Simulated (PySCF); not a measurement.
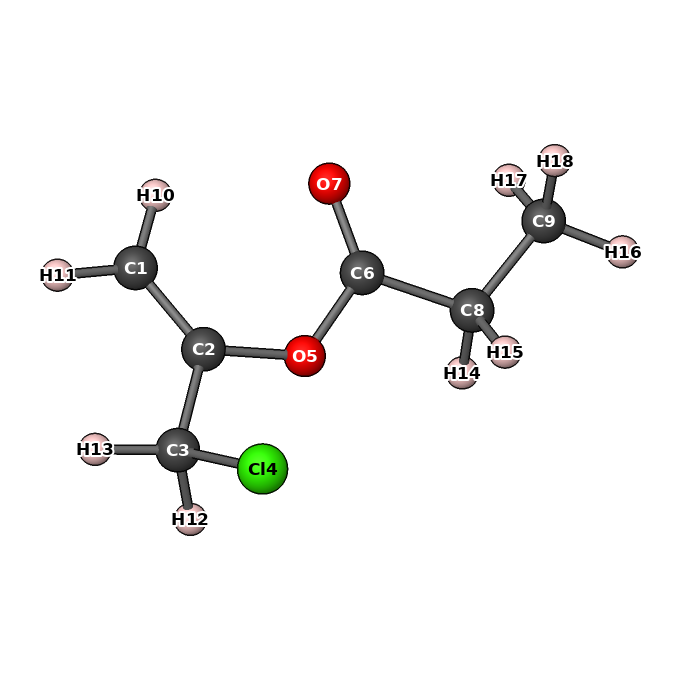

The questions are on isotropic NMR shieldings of the H atoms. The computed structure is the end point of a PBE0-D3(BJ)/def2-SVP optimisation. No frequency run is at hand to confirm it as a minimum. Method: GIAO PBE0/pcSseg-1 NMR shielding, non-relativistic, IEF-PCM dichloromethane (PySCF 2.14.0).

### Which H atom is the most shielded (lowest chemical shift)?

H16 (30.24 ppm).

### Which H atom is the least shielded (highest chemical shift)?

H10 (24.68 ppm).

### How wide is the range of H shifts?

5.56 ppm.

List the isotropic NMR shieldings of the H atoms.

```
atom  σ (ppm)
 H10    24.68
 H11    25.86
 H12    27.00
 H13    27.35
 H14    28.72
 H15    28.66
 H16    30.24
 H17    30.07
 H18    30.16
```

Time and hardware: the PBE0/pcSseg-1 NMR shielding run behind this (18 atoms in its input) took 67 s of wall time on one thread of Arm Neoverse N1, with a peak memory of 1.1 GiB. The host was shared with other jobs, which can slow a run.
